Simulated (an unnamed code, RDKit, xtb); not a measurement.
# C6H8ClF: which of the isomers drawn lies lowest?, part 2 of 2

Which of a sample of isomers of C6H8ClF is the most stable in the gas at 298.15 K, and what are its properties? The sample is small against all isomers, and the most stable one of this formula need not be in it.

xtb, the unnamed code and PySCF; isolated molecules. Earlier steps stand in the parts before.

### Step 9. Energies at the top level

Each finalist gets a single point at CCSD(T)/def2-SVP + MP2/def2-TZVPP - MP2/def2-SVP.

c449b, CCSD(T)/def2-SVP:

File input.yaml:

```yaml
crystal:
  periodic: [false, false, false]
  atoms:
    - {symbol: C, position_ang: [-0.476216, -1.206067, -2.125703]}
    - {symbol: C, position_ang: [0.433283, -1.971336, -1.209671]}
    - {symbol: C, position_ang: [0.704679, -1.574409, 0.039980]}
    - {symbol: C, position_ang: [0.141170, -0.326675, 0.658602]}
    - {symbol: C, position_ang: [-1.043372, 0.227023, -0.135807]}
    - {symbol: C, position_ang: [-0.773915, 0.210844, -1.632659]}
    - {symbol: Cl, position_ang: [0.634113, 1.285906, -2.052659]}
    - {symbol: F, position_ang: [-1.709108, -1.868046, -2.217621]}
    - {symbol: H, position_ang: [-0.061923, -1.161090, -3.145904]}
    - {symbol: H, position_ang: [0.864681, -2.894995, -1.605612]}
    - {symbol: H, position_ang: [1.389818, -2.170292, 0.652485]}
    - {symbol: H, position_ang: [0.942477, 0.432436, 0.717604]}
    - {symbol: H, position_ang: [-0.159955, -0.528315, 1.700082]}
    - {symbol: H, position_ang: [-1.927137, -0.415327, 0.019974]}
    - {symbol: H, position_ang: [-1.307069, 1.241729, 0.196218]}
    - {symbol: H, position_ang: [-1.626594, 0.604495, -2.199947]}
basis:
  gaussian: {orbitals: def2-SVP}
correlation: {method: ccsd_t, frozen_orbitals: {F: 1, Cl: 5, H: 0, C: 1}}
```

Started as:

```console
$ dft run input.yaml --threads 4 --pin off --max-ram 7830MiB --events-out events.jsonl --progress --plain --runs-dir runs
```

What it wrote, shortened:

```text
Warning: RAYON_NUM_THREADS=4 ignored (pool sized by the plan → 4); use --threads N
Functional definition: HF
  name "HF"
[...]
1580 factors; integrals over basis functions are off by at most 1.3e-3 eV
[...]
mean field -21507.77545144 eV, -790.3961693466 hartree, gradient 1.5e-6 eV, S^2 0.000000; 0 other end points of the search recorded, 0 dependent functions left out
12 core orbitals not correlated: weight in the atoms' cores, before any rotation towards them, 1.000 or more for the frozen orbitals, at most 0.000 for the correlated occupied ones
reference -21507.77545144 eV, -790.3961693466 hartree; 23, 23 occupied and 121, 121 virtual orbitals, 1580 factors
second order -30.78532735 eV of doubles, -0.00000000 eV of singles
cycle   1  -31.77431528 eV  change   -9.9e-1 eV  update   1.2e-1
[...]
cycle   9  -32.70863794 eV  change   -1.4e-5 eV  update   2.7e-5
perturbative correction -1.04500560 eV, -0.0384032475 hartree
Total energy: -21541.52909499 eV, -791.6365928679 hartree
```

Run time: 34 s. Hardware: 4 threads of Intel Xeon Platinum 8259CL at 2.50GHz (Skylake/Cascade Lake), shared host; peak memory 1.7 GiB.

### Step 10. c449b at MP2/def2-TZVPP

Changes to input.yaml since step 9:

```diff
@@ -20,3 +20,8 @@
 basis:
-  gaussian: {orbitals: def2-SVP}
-correlation: {method: ccsd_t, frozen_orbitals: {F: 1, Cl: 5, H: 0, C: 1}}
+  gaussian:
+    orbitals: def2-TZVPP
+correlation:
+  method: mp2
+  frozen_orbitals: {F: 1, Cl: 5, H: 0, C: 1}
+magnetization:
+  spin_polarized: false
```

Started as:

```console
$ dft run input.yaml --threads 4 --pin off --max-ram 7830MiB --events-out events.jsonl --progress --plain --runs-dir runs
```

What it wrote:

```text
Warning: RAYON_NUM_THREADS=4 ignored (pool sized by the plan → 4); use --threads N
[... 2 set-up lines as earlier in the session ...]
  exchange = exact_x
  correlation = 0
2235 factors; integrals over basis functions are off by at most 1.2e-3 eV
mean field evaluation 1: about -21517.2789 eV, gradient 4.1e1 eV
mean field evaluation 2: about -21517.6941 eV, gradient 4.1e1 eV
mean field evaluation 4: about -21522.2533 eV, gradient 5.4e0 eV
mean field evaluation 8: about -21522.3381 eV, gradient 3.2e-1 eV
mean field -21522.33854196 eV, -790.9313530519 hartree, gradient 3.0e-6 eV, S^2 0.000000; 0 other end points of the search recorded, 0 dependent functions left out
12 core orbitals not correlated: weight in the atoms' cores, before any rotation towards them, 1.000 or more for the frozen orbitals, at most 0.000 for the correlated occupied ones
reference -21522.33854196 eV, -790.9313530519 hartree; 23, 23 occupied and 336, 336 virtual orbitals, 2235 factors
second order -38.81940649 eV of doubles, -0.00000000 eV of singles
Total energy: -21561.15794845 eV, -792.3579399279 hartree
```

Run time: 13 s. Hardware: 4 threads of Intel Xeon Platinum 8259CL at 2.50GHz (Skylake/Cascade Lake), shared host; peak memory 1.6 GiB.

### Step 11. c815a at CCSD(T)/def2-SVP

File input.yaml:

```yaml
basis:
  gaussian:
    orbitals: def2-SVP
crystal:
  periodic: [false, false, false]
  atoms:
    - {symbol: C, position_ang: [-0.151568, 1.128213, 0.190320]}
    - {symbol: C, position_ang: [-0.071062, 0.759843, -1.279917]}
    - {symbol: C, position_ang: [0.227979, -0.737416, -1.425008]}
    - {symbol: C, position_ang: [-0.567084, -1.577820, -0.462849]}
    - {symbol: C, position_ang: [-1.246595, -1.079771, 0.579470]}
    - {symbol: C, position_ang: [-1.284318, 0.384445, 0.892884]}
    - {symbol: Cl, position_ang: [-2.911518, 1.070856, 0.391122]}
    - {symbol: F, position_ang: [-0.293760, 2.490854, 0.348349]}
    - {symbol: H, position_ang: [0.785030, 0.831476, 0.700951]}
    - {symbol: H, position_ang: [-1.037963, 1.006891, -1.745317]}
    - {symbol: H, position_ang: [0.702171, 1.371013, -1.768464]}
    - {symbol: H, position_ang: [1.305262, -0.930680, -1.257378]}
    - {symbol: H, position_ang: [0.032797, -1.070261, -2.458220]}
    - {symbol: H, position_ang: [-0.573537, -2.659638, -0.631992]}
    - {symbol: H, position_ang: [-1.824290, -1.738473, 1.233181]}
    - {symbol: H, position_ang: [-1.242731, 0.569783, 1.974406]}
correlation:
  method: ccsd_t
  frozen_orbitals: {F: 1, Cl: 5, H: 0, C: 1}
```

Started as:

```console
$ dft run input.yaml --threads 4 --pin off --max-ram 7830MiB --events-out events.jsonl --progress --plain --runs-dir runs
```

What it wrote, shortened:

```text
Warning: RAYON_NUM_THREADS=4 ignored (pool sized by the plan → 4); use --threads N
[... 2 set-up lines as earlier in the session ...]
[...]
1582 factors; integrals over basis functions are off by at most 1.4e-3 eV
[...]
mean field -21507.74401055 eV, -790.3950139151 hartree, gradient 2.6e-6 eV, S^2 0.000000; 0 other end points of the search recorded, 0 dependent functions left out
12 core orbitals not correlated: weight in the atoms' cores, before any rotation towards them, 1.000 or more for the frozen orbitals, at most 0.000 for the correlated occupied ones
reference -21507.74401055 eV, -790.3950139151 hartree; 23, 23 occupied and 121, 121 virtual orbitals, 1582 factors
second order -30.78061092 eV of doubles, -0.00000000 eV of singles
cycle   1  -31.77358385 eV  change   -9.9e-1 eV  update   1.2e-1
[...]
cycle   8  -32.70405841 eV  change    4.9e-5 eV  update   5.6e-5
perturbative correction -1.04545926 eV, -0.0384199192 hartree
Total energy: -21541.49352822 eV, -791.6352858134 hartree
```

Run time: 33 s. Hardware: 4 threads of Intel Xeon Platinum 8259CL at 2.50GHz (Skylake/Cascade Lake), shared host; peak memory 1.7 GiB.

### Step 12. Free energies and the winner

Energies in kcal/mol from c449b; G adds the thermal terms to the CCSD(T)/def2-SVP + MP2/def2-TZVPP - MP2/def2-SVP energy. The columns left of the relaxed level are at the tight-binding geometries.

```
label                  SMILES     spin  GFN2-xTB  HF/STO-3G  r2SCAN-D4/def2-SVP  B3LYP-D3(BJ)/def2-SVP  HF/def2-SVP  MP2/def2-SVP  CCSD(T)/def2-SVP + MP2/def2-TZVPP - MP2/def2-SVP    G  share at equilibrium     T1
c449b   F[C@@H]1C=CCC[C@H]1Cl  singlet       0.0        0.0                 0.0                    0.0          0.0           0.0                                               0.0  0.0                82.7 %  0.010
c815a  F[C@@H]1CCC=C[C@@H]1Cl  singlet       0.4       -1.0                 0.5                    0.5          0.7           0.8                                               0.9  0.9                17.2 %  0.010
c310b          FCC1=C(Cl)CCC1  singlet      -2.9        0.3                 5.2                    5.5          5.4           4.0                                               4.9  3.8                 0.1 %  0.010
```

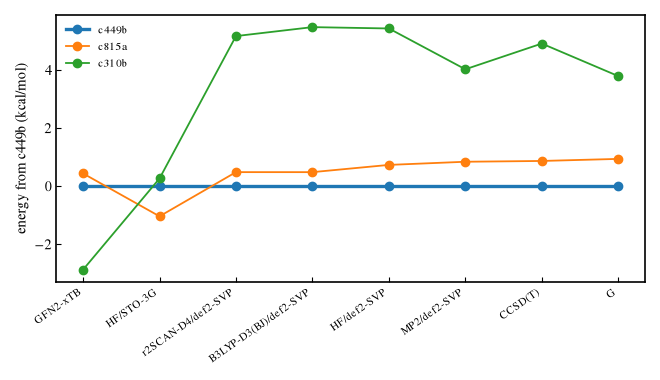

The finalists at each level, measured from c449b.

Lowest found: c449b, `F[C@@H]1C=CCC[C@H]1Cl`, a singlet. Bond lengths: C1–C2 1.501 Å, C2–C3 1.339 Å, C3–C4 1.502 Å, C4–C5 1.530 Å, C1–C6 1.529 Å, C5–C6 1.521 Å, C6–Cl7 1.821 Å, C1–F8 1.402 Å, C1–H9 1.102 Å, C2–H10 1.094 Å, C3–H11 1.095 Å, C4–H12 1.105 Å, C4–H13 1.103 Å, C5–H14 1.104 Å, C5–H15 1.100 Å, C6–H16 1.097 Å. Some angles: C1–C2–C3 122.8°, C2–C1–C6 113.2°, C2–C1–F8 109.4°, C6–C1–F8 106.7°, C2–C3–C4 123.7°, C3–C4–C5 112.2°, C4–C5–C6 111.7°, C1–C6–C5 111.2°, C1–C6–Cl7 108.8°, C5–C6–Cl7 111.0°.

```xyz
16

C    -0.4762   -1.2061   -2.1257
C     0.4333   -1.9713   -1.2097
C     0.7047   -1.5744    0.0400
C     0.1412   -0.3267    0.6586
C    -1.0434    0.2270   -0.1358
C    -0.7739    0.2108   -1.6327
Cl    0.6341    1.2859   -2.0527
F    -1.7091   -1.8680   -2.2176
H    -0.0619   -1.1611   -3.1459
H     0.8647   -2.8950   -1.6056
H     1.3898   -2.1703    0.6525
H     0.9425    0.4324    0.7176
H    -0.1600   -0.5283    1.7001
H    -1.9271   -0.4153    0.0200
H    -1.3071    1.2417    0.1962
H    -1.6266    0.6045   -2.1999
```

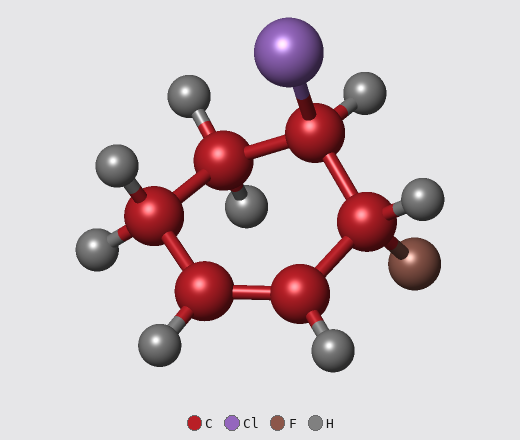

The lowest structure found, seen from a chosen angle (carbon red, chlorine purple, fluorine brown, hydrogen grey).

### Step 13. What came out

This closing draws on all 2 parts.

| quantity | value |
| --- | --- |
| lowest structure found | F[C@@H]1C=CCC[C@H]1Cl, singlet |
| next finalist | F[C@@H]1CCC=C[C@@H]1Cl, singlet, 0.9 kcal/mol higher in G |
| share at equilibrium, among the finalists | 82.7 % |
| funnel | 37 starts, 37 minima at GFN2-xTB, 15 screening runs, 5 relaxed, 3 ranked |

The lowest structure found is `F[C@@H]1C=CCC[C@H]1Cl`. Its margin of 0.9 kcal/mol is inside the likely error of CCSD(T)/def2-SVP + MP2/def2-TZVPP - MP2/def2-SVP with harmonic terms (about 1.5 kcal/mol), so the order of the first two is not settled. r2SCAN-D4/def2-SVP, B3LYP-D3(BJ)/def2-SVP, HF/def2-SVP and MP2/def2-SVP already put its bonding pattern lowest among the structures in one piece; GFN2-xTB favours the singlet FCC1=C(Cl)CCC1; HF/STO-3G favours the singlet F[C@@]12C[C@@H]1CC[C@H]2Cl (c969a, not a finalist). 2 minima inside the window were never screened. The search is not exhaustive (a finite list of starts, one conformer a finalist), so a lower isomer can't be ruled out. Only 14 drawn patterns were tried, so whole families of isomers are missing, and the result ranks this sample alone.
